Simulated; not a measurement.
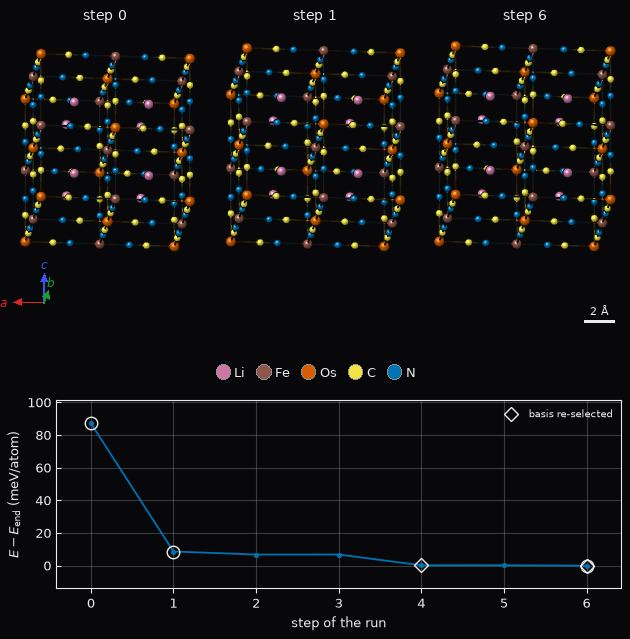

Frames of a relaxation of solid Li2FeOsC6N6 (a generated structure, set up in Fm-3m) (coarse preliminary run), marked on the history of the run. A ball-and-stick model of the conventional cell (4 times the calculation's cell), seen from a free direction. Lengths and directions refer to the drawn axes.

The calculation used DFT PBE, scalar-relativistic, plane waves, PAW. Settings: plane-wave cutoff 420 eV; k-point mesh 4 × 4 × 4; occupations gaussian; smearing width 0.1 eV; collinear spin; cell and atoms relaxed; force threshold 0.04 eV/Å; at most 70 steps.

> Describe the path.

The largest moves relative to the cell, 0.043 Å, are those of C atoms. By element the largest moves are C 0.043 Å, N 0.004 Å. Li and Os and Fe stay in place. Cell: a = b = c 10.192 → 10.605 Å (+4.1 %). Volume +12.7 %. Among the contacts that change: C–Os 1.896 → 2.016 Å, Fe–N 2.030 → 2.109 Å, C–N 1.170 → 1.178 Å. The space group stays Fm-3m (No. 225). The energy falls by 87.3 meV per atom in 4 accepted moves (6 points after the start). Largest force component: 2.4 eV/Å at the start, 0.0064 eV/Å at the end. The pressure goes from 12.07 to 0.08 GPa. At 2 points the geometry stayed and the basis and grid were re-selected for the new cell (energy shift of 6.6 meV per atom at most each time). Energy changes below include the shifts from bases selected anew. From step 0 to 1: C atoms move most (0.05 Å), volume +9.2 %, energy −78.6 meV per atom. From step 1 to 6: N atoms move most (0.02 Å), volume +3.2 %, energy −8.7 meV per atom.

```
step  E − E(0), meV/atom  largest force component, eV/Å  pressure, GPa  volume, Å³/atom                      note
   0                0.00                         2.3646          12.07           16.542                          
   1              -78.57                         0.3899           1.25           18.059                          
   2              -80.43                         0.1160           0.23           18.399                          
   3              -80.40                         0.0063           0.01           18.499                          
   4              -87.01                         0.0116           0.49           18.499  same geometry, new basis
   5              -86.99                         0.0069           0.07           18.635                          
   6              -87.25                         0.0064           0.08           18.635  same geometry, new basis
```

The PBE cell relaxation behind this (16 atoms in its input) took 2 min (wall time) on one thread of AMD EPYC 7R13 (Zen 3), with a peak memory of 0.88 GiB. The command was `dft run input.yaml --threads 1 --pin off --max-ram 2560MiB --backend cpu --events-out ev --progress --plain --runs-dir out`. The host was shared, and the program was a development build.
